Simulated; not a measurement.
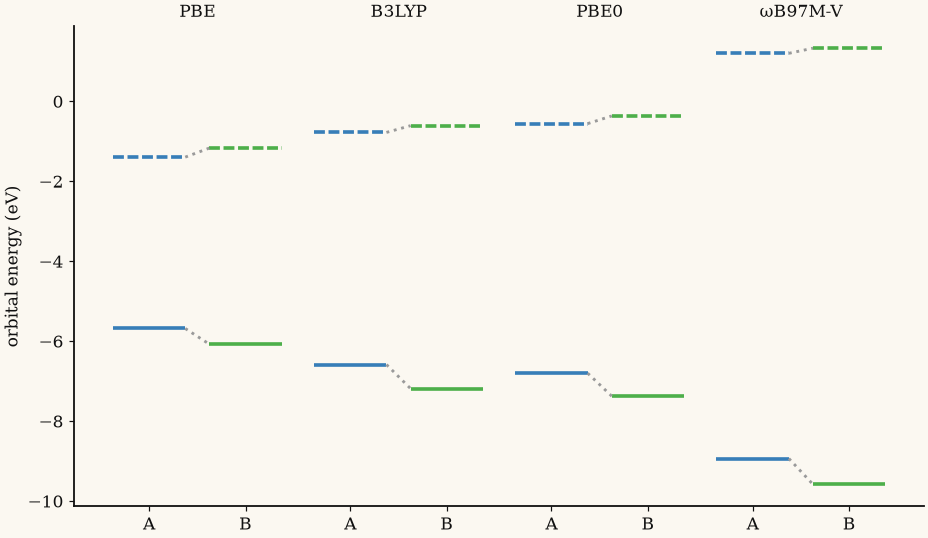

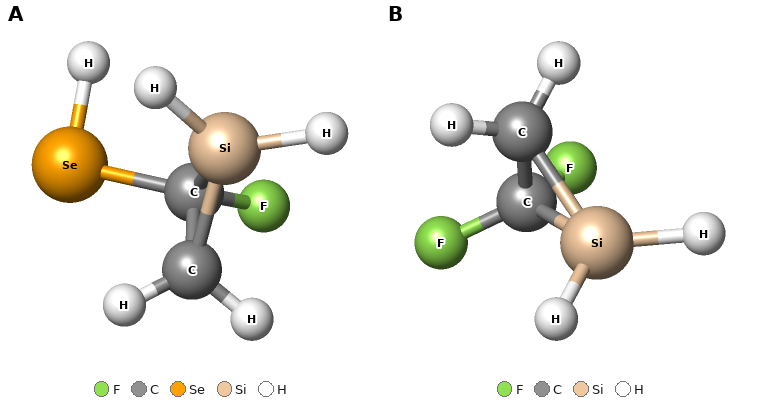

One change: A, C₂H₅FSeSi (SMILES F[C@@]1([SeH])C[SiH2]1), becomes B, C₂H₄F₂Si (SMILES FC1(F)C[SiH2]1). SeH on C is replaced by F. HOMO (solid) and LUMO (dashed) computed in def2-TZVPP at PBE0-D4/def2-TZVP geometries, both minima by their frequencies, gas phase. Empty levels above zero depend strongly on the basis.

What does the change do to HOMO and LUMO?

PBE: the HOMO falls by 0.39 eV, the LUMO rises by 0.23 eV, and the separation goes from 4.29 to 4.91 eV. B3LYP: the HOMO falls by 0.60 eV, the LUMO rises by 0.17 eV, and the separation goes from 5.81 to 6.58 eV. PBE0: the HOMO falls by 0.58 eV, the LUMO rises by 0.19 eV, and the separation goes from 6.24 to 7.01 eV. ωB97M-V: the HOMO falls by 0.65 eV, the LUMO rises by 0.13 eV, and the separation goes from 10.14 to 10.91 eV.

Do the functionals agree on the effect?

They agree on the direction for both levels; the HOMO shift lies between −0.65 and −0.39 eV and the LUMO shift between 0.13 and 0.23 eV, while the separations themselves differ by up to 6.0 eV between functionals.
